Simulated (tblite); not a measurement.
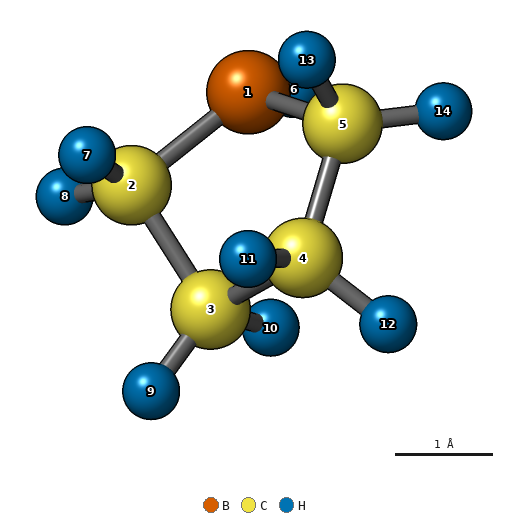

Fig. 1: The structure as given in the input (ball-and-stick view, seen at a tilt; atoms are numbered from 1 in the order of the input). Bond lengths as drawn: B–C 1.58 to 1.61 Å, B–H 1.19 Å, C–C 1.50 to 1.54 Å and C–H 1.07 to 1.12 Å.

## C$_{4}$H$_{9}$B: geometry relaxation

System: C$_{4}$H$_{9}$B.
Method: GFN2-xTB geometry optimisation, gas phase (tblite 0.8.0).

## Input
```
{"job": {"kind": "relax", "xc": "GFN2-xTB", "basis": "xTB"}, "charge": 0, "multiplicity": 1}
B      0.062800     1.413500     0.154600
C      1.234500     0.430100    -0.225200
C      0.680400    -0.826700     0.470000
C     -0.696700    -0.866800    -0.207100
C     -1.211900     0.538200    -0.288400
H      0.047600     1.944400     1.222400
H      1.234200     0.281600    -1.298900
H      2.213200     0.742300     0.229600
H      1.293300    -1.713400     0.299200
H      0.497900    -0.584500     1.538600
H     -0.542000    -1.310400    -1.210800
H     -1.392900    -1.539200     0.363900
H     -1.322100     0.753900    -1.370100
H     -2.099600     0.736200     0.277900
```

The first line tells a small driver script what to run in tblite; the rest is the geometry in Å.

Command:
```bash
OMP_NUM_THREADS=1 python <driver script> task.json out
```

## What the program printed
```
step      E/eV     max force
  0    -390.22366    2.477
  1    -390.46491    1.504
  2    -390.57041    0.891
  3    -390.67611    0.782
  4    -390.71520    0.458
  5    -390.73578    0.379
  6    -390.74910    0.316
  7    -390.75986    0.279
  8    -390.76741    0.296
  9    -390.77578    0.288
 10    -390.78584    0.294
 11    -390.79878    0.375
 12    -390.81687    0.379
 13    -390.84338    0.433
 14    -390.87421    0.538
 15    -390.90123    0.559
 16    -390.93930    0.449
 17    -390.95977    0.387
 18    -390.97264    0.352
 19    -390.98631    0.376
 20    -391.00384    0.368
 21    -391.03358    0.284
 22    -391.04333    0.215
 23    -391.05136    0.202
 24    -391.05614    0.199
 25    -391.06181    0.188
 26    -391.06552    0.195
 27    -391.06966    0.159
 28    -391.07255    0.121
 29    -391.07570    0.106
 30    -391.07822    0.119
 31    -391.08091    0.116
 32    -391.08283    0.128
 33    -391.08527    0.154
 34    -391.08873    0.166
 35    -391.09340    0.221
 36    -391.09821    0.215
 37    -391.10232    0.166
 38    -391.10561    0.139
 39    -391.10884    0.155
 40    -391.11174    0.149
 41    -391.11419    0.156
 42    -391.11589    0.104
 43    -391.11743    0.092
 44    -391.11933    0.099
 45    -391.12132    0.092
 46    -391.12256    0.106
 47    -391.12369    0.115
 48    -391.12537    0.106
 49    -391.12767    0.119
 50    -391.13014    0.150
 51    -391.13209    0.127
 52    -391.13410    0.121
 53    -391.13685    0.156
 54    -391.13968    0.175
 55    -391.14212    0.138
 56    -391.14363    0.106
 57    -391.14464    0.093
 58    -391.14558    0.095
 59    -391.14681    0.100
 60    -391.14809    0.096
 61    -391.14890    0.069
 62    -391.14928    0.043
 63    -391.14950    0.037
 64    -391.14968    0.028
 65    -391.14983    0.030
 66    -391.14997    0.029
 67    -391.15010    0.028
 68    -391.15021    0.018
 69    -391.15026    0.015
 70    -391.15028    0.013
 71    -391.15029    0.010
```

## Trajectory as extended XYZ (Å, eV, eV/Å), 8 of the 72 frames kept, from step=0 to step=71
```
14
Properties=species:S:1:pos:R:3:forces:R:3 step=0 energy=-390.22366
B     0.0628    1.4135    0.1546   -0.6480  -1.3360   1.5570
C     1.2345    0.4301   -0.2252    1.2120   1.1090   1.0390
C     0.6804   -0.8267    0.4700   -0.5760   0.9770  -0.1550
C    -0.6967   -0.8668   -0.2071   -0.3060  -2.4290   0.3780
C    -1.2119    0.5382   -0.2884    0.7950   1.6610  -1.1580
H     0.0476    1.9444    1.2224    0.1160   0.5420  -0.8050
H     1.2342    0.2816   -1.2989    0.7500  -0.2090  -0.0090
H     2.2132    0.7423    0.2296   -0.4980  -0.5220  -0.9410
H     1.2933   -1.7134    0.2992   -0.1600   0.1370   0.2870
H     0.4979   -0.5845    1.5386    0.5210  -0.5140  -0.4810
H    -0.5420   -1.3104   -1.2108   -0.3200   0.1180   0.4210
H    -1.3929   -1.5392    0.3639    0.4610   0.4510  -0.5480
H    -1.3221    0.7539   -1.3701   -0.7910   0.0990   0.5130
H    -2.0996    0.7362    0.2779   -0.5550  -0.0840  -0.0990
14
Properties=species:S:1:pos:R:3:forces:R:3 step=10 energy=-390.78584
B     0.0451    1.3400    0.2531   -0.0310  -0.1110   0.0490
C     1.2865    0.4631   -0.1704   -0.1220  -0.0160  -0.0280
C     0.6748   -0.8150    0.4496    0.0250   0.0440  -0.1260
C    -0.7108   -0.9126   -0.2157   -0.0470   0.2420  -0.0130
C    -1.2222    0.5614   -0.3021   -0.0160  -0.2480   0.0350
H     0.0409    2.1142    1.1316    0.0050   0.1510  -0.2140
H     1.3795    0.3047   -1.2491   -0.0120   0.0060   0.1040
H     2.2854    0.6946    0.1983   -0.1290  -0.0090   0.1840
H     1.2929   -1.7035    0.2950   -0.0770   0.0600  -0.0260
H     0.5533   -0.6585    1.5291    0.0280  -0.1420  -0.1450
H    -0.6117   -1.3550   -1.2104    0.0020   0.0640   0.0650
H    -1.3930   -1.5406    0.3570    0.0210   0.0070   0.0340
H    -1.4495    0.8188   -1.3405    0.0640  -0.0370   0.0280
H    -2.1725    0.6876    0.2302    0.2890  -0.0130   0.0540
14
Properties=species:S:1:pos:R:3:forces:R:3 step=20 energy=-391.00384
B     0.0392    1.4059    0.1887   -0.1140   0.1930  -0.0920
C     1.2765    0.4531   -0.0175    0.0070  -0.0830   0.0330
C     0.6897   -0.9186    0.3653   -0.0370   0.0730  -0.0460
C    -0.7292   -0.9463   -0.2260   -0.0240   0.2030   0.0850
C    -1.2108    0.5328   -0.2133   -0.0650  -0.2320  -0.0340
H     0.0062    2.5306    0.5504    0.0850  -0.3280  -0.1430
H     1.5528    0.4425   -1.0824   -0.0270   0.0090   0.2010
H     2.1828    0.6628    0.5458    0.0790   0.0370  -0.0010
H     1.2945   -1.7652    0.0286   -0.0290   0.1160   0.0690
H     0.6122   -0.9433    1.4602    0.0750  -0.1570  -0.1930
H    -0.7351   -1.3694   -1.2411    0.0490   0.1640   0.2930
H    -1.3742   -1.5584    0.4093   -0.0040  -0.0530  -0.2100
H    -1.5021    0.8486   -1.2249   -0.1290  -0.0820   0.1750
H    -2.1039    0.6239    0.4128    0.1340   0.1390  -0.1370
14
Properties=species:S:1:pos:R:3:forces:R:3 step=30 energy=-391.07822
B     0.0358    1.4216    0.1004   -0.0460   0.0640   0.0360
C     1.2697    0.4556    0.0789    0.0250  -0.0810   0.0210
C     0.6971   -0.9424    0.3536   -0.0930  -0.0580  -0.0150
C    -0.7356   -0.9297   -0.2050   -0.0160  -0.0460  -0.0290
C    -1.2289    0.5336   -0.1890   -0.0200  -0.0270  -0.0080
H     0.0418    2.5828    0.2268    0.0220  -0.0150   0.0010
H     1.6372    0.4904   -0.9524    0.0770  -0.0320  -0.0270
H     2.1277    0.6627    0.7143    0.0220   0.0930   0.0370
H     1.2938   -1.7355   -0.1038   -0.0220   0.0400   0.0440
H     0.6762   -1.1276    1.4322   -0.0080   0.0850  -0.0830
H    -0.7291   -1.2992   -1.2318    0.0050  -0.0320   0.0100
H    -1.3852   -1.5828    0.3809    0.0150   0.0120  -0.0720
H    -1.6476    0.8052   -1.1634   -0.0510  -0.0270   0.0400
H    -2.0542    0.6645    0.5138    0.0890   0.0240   0.0460
14
Properties=species:S:1:pos:R:3:forces:R:3 step=41 energy=-391.11419
B     0.0475    1.4205   -0.0419   -0.0170   0.1270   0.0890
C     1.2780    0.4567    0.0945   -0.0030  -0.0430   0.0170
C     0.6815   -0.9428    0.3317   -0.0450  -0.0470  -0.0100
C    -0.7392   -0.9286   -0.2526   -0.0330  -0.0120  -0.0210
C    -1.2380    0.5263   -0.1805   -0.0730   0.0450   0.0310
H     0.0874    2.5896    0.0178   -0.0450  -0.0780  -0.0800
H     1.8414    0.4732   -0.8457   -0.0280  -0.0340   0.0580
H     1.9937    0.7182    0.8759    0.0260  -0.0080  -0.0590
H     1.2823   -1.7262   -0.1313    0.0210  -0.0360   0.0810
H     0.6324   -1.1429    1.4062    0.0220   0.0480  -0.0820
H    -0.7199   -1.2668   -1.2895    0.0620   0.0800  -0.0550
H    -1.3998   -1.6076    0.2880    0.0270  -0.0310   0.0200
H    -1.8853    0.7686   -1.0283    0.0320  -0.0150   0.0930
H    -1.8632    0.6609    0.7113    0.0560   0.0030  -0.0810
14
Properties=species:S:1:pos:R:3:forces:R:3 step=51 energy=-391.13209
B     0.0530    1.4105   -0.0989   -0.0530   0.0930   0.0390
C     1.2812    0.4477    0.1058   -0.0670   0.0250  -0.0400
C     0.6681   -0.9436    0.3392   -0.0480  -0.0220  -0.0020
C    -0.7270   -0.9182   -0.2954   -0.0640  -0.0230   0.0070
C    -1.2395    0.5209   -0.1328   -0.0670   0.0240  -0.0070
H     0.0691    2.5738   -0.1823    0.0820   0.0380  -0.0050
H     1.8947    0.4374   -0.8007    0.0080   0.0280   0.0550
H     1.9468    0.7228    0.9270    0.0460   0.0110  -0.1180
H     1.2785   -1.7460   -0.0751    0.0210  -0.0180   0.0340
H     0.5737   -1.1097    1.4134   -0.0250  -0.0410   0.0170
H    -0.6670   -1.1564   -1.3605    0.0810   0.0240   0.0390
H    -1.3868   -1.6511    0.1678   -0.0330  -0.0470   0.0040
H    -1.9936    0.7704   -0.8812    0.0450  -0.0050  -0.0280
H    -1.7526    0.6405    0.8294    0.0750  -0.0870   0.0030
14
Properties=species:S:1:pos:R:3:forces:R:3 step=61 energy=-391.14890
B     0.0474    1.4133   -0.0718   -0.0170   0.0510   0.0430
C     1.2713    0.4390    0.0830   -0.0050   0.0150  -0.0140
C     0.6481   -0.9343    0.3819    0.0200   0.0040   0.0140
C    -0.7131   -0.9143   -0.3154    0.0230  -0.0110   0.0020
C    -1.2439    0.5146   -0.1156    0.0340   0.0020  -0.0570
H     0.0984    2.5775   -0.1405   -0.0250   0.0070  -0.0020
H     1.8010    0.3992   -0.8738    0.0040  -0.0160  -0.0210
H     2.0218    0.7242    0.8208    0.0100  -0.0370   0.0140
H     1.2698   -1.7646    0.0462    0.0060  -0.0130  -0.0040
H     0.5035   -1.0358    1.4587   -0.0080  -0.0050   0.0310
H    -0.5721   -1.1014   -1.3823   -0.0260   0.0000   0.0010
H    -1.3887   -1.6750    0.0767    0.0040  -0.0170  -0.0060
H    -1.9915    0.7783   -0.8631   -0.0380   0.0040  -0.0130
H    -1.7533    0.5784    0.8508    0.0170   0.0150   0.0110
14
Properties=species:S:1:pos:R:3:forces:R:3 step=71 energy=-391.15029
B     0.0474    1.4175   -0.0618    0.0020   0.0010   0.0010
C     1.2719    0.4391    0.0796    0.0020   0.0010  -0.0010
C     0.6474   -0.9318    0.3874    0.0040   0.0020   0.0020
C    -0.7099   -0.9155   -0.3172    0.0040  -0.0010   0.0020
C    -1.2406    0.5151   -0.1255    0.0040  -0.0040   0.0040
H     0.0877    2.5832   -0.1102   -0.0030   0.0000   0.0000
H     1.7810    0.3929   -0.8889    0.0000   0.0010  -0.0020
H     2.0400    0.7110    0.8044   -0.0020   0.0000  -0.0010
H     1.2709   -1.7656    0.0625   -0.0020   0.0000  -0.0040
H     0.4968   -1.0235    1.4652   -0.0050  -0.0030   0.0010
H    -0.5694   -1.1064   -1.3833    0.0070  -0.0020  -0.0020
H    -1.3852   -1.6768    0.0747   -0.0090   0.0030   0.0030
H    -1.9898    0.7770   -0.8730   -0.0020   0.0000   0.0000
H    -1.7496    0.5829    0.8418    0.0020   0.0020  -0.0010
```

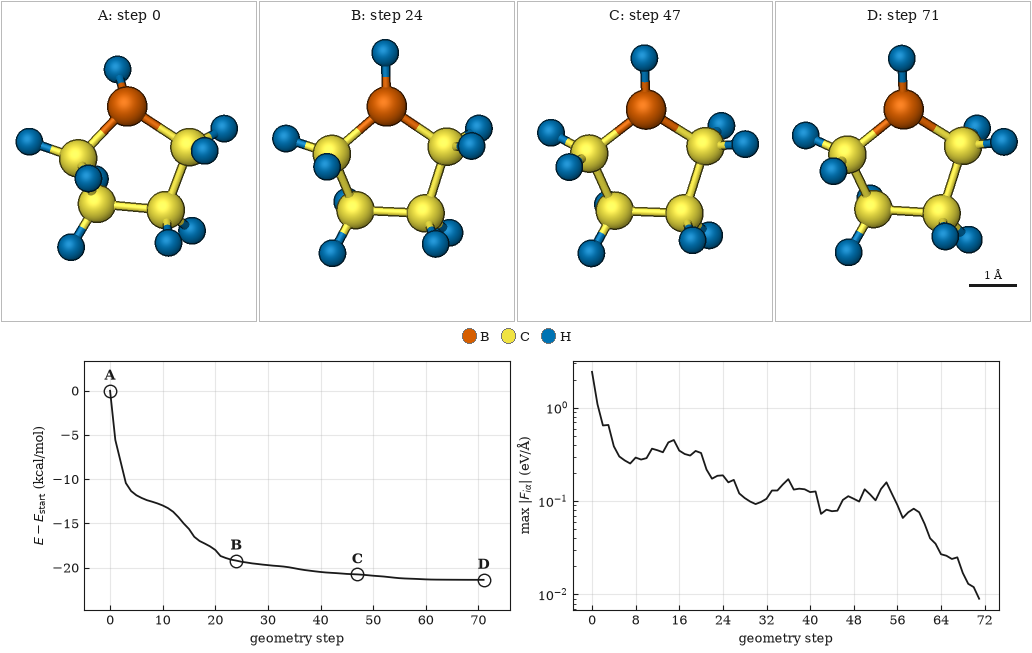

Fig. 2: Frames of the relaxation (ball-and-stick view, seen at a tilt) above the curves, on which the letters mark them (steps are counted from 0).

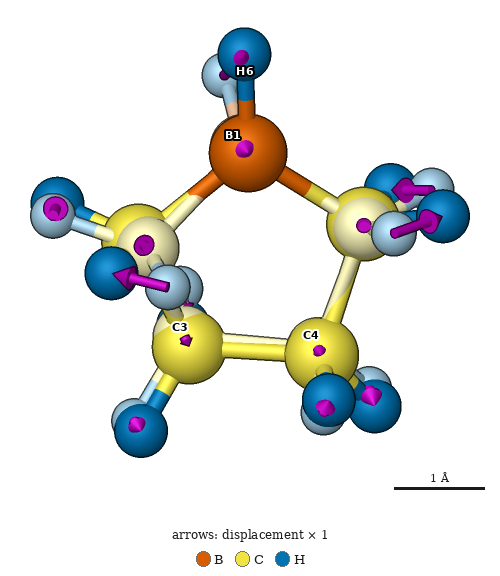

Fig. 3: Start (faint) and end (solid) with the displacements as pink arrows, at true length (ball-and-stick view, seen at a tilt). The two geometries are laid on each other by the best rigid fit. Over 71 geometry steps the energy falls by 21.4 kcal/mol. Largest force component: 2.4 eV/Å at the start, 0.009 eV/Å at the end. The largest move after the best rigid fit is that of H6, 1.52 Å. Largest moves by element: H 1.52 Å, C 0.31 Å, B 0.24 Å. Among the contacts that change: C4–C5 1.499 → 1.538 Å, B1–C5 1.608 → 1.574 Å, C2–H8 1.123 → 1.091 Å, B1–H6 1.193 → 1.167 Å. Among the angles that change: B1–C5–H13 104.0° → 116.9°, H7–C2–H8 116.1° → 105.7°, C5–B1–H6 118.6° → 126.8°. (Atoms are counted from 1 in the order of the input.)

## Results in brief

| quantity | value |
| --- | --- |
| outcome | converged |
| total energy | −391.1503 eV |
| hardware | 1 CPU thread, shared host |
| peak memory | 0.19 GiB |

Timing: the GFN2-xTB geometry optimisation behind this (14 atoms in its input) took 0.23 s of wall time on one thread of Intel Xeon Platinum 8488C. The machine was shared with other jobs, which can slow a run.
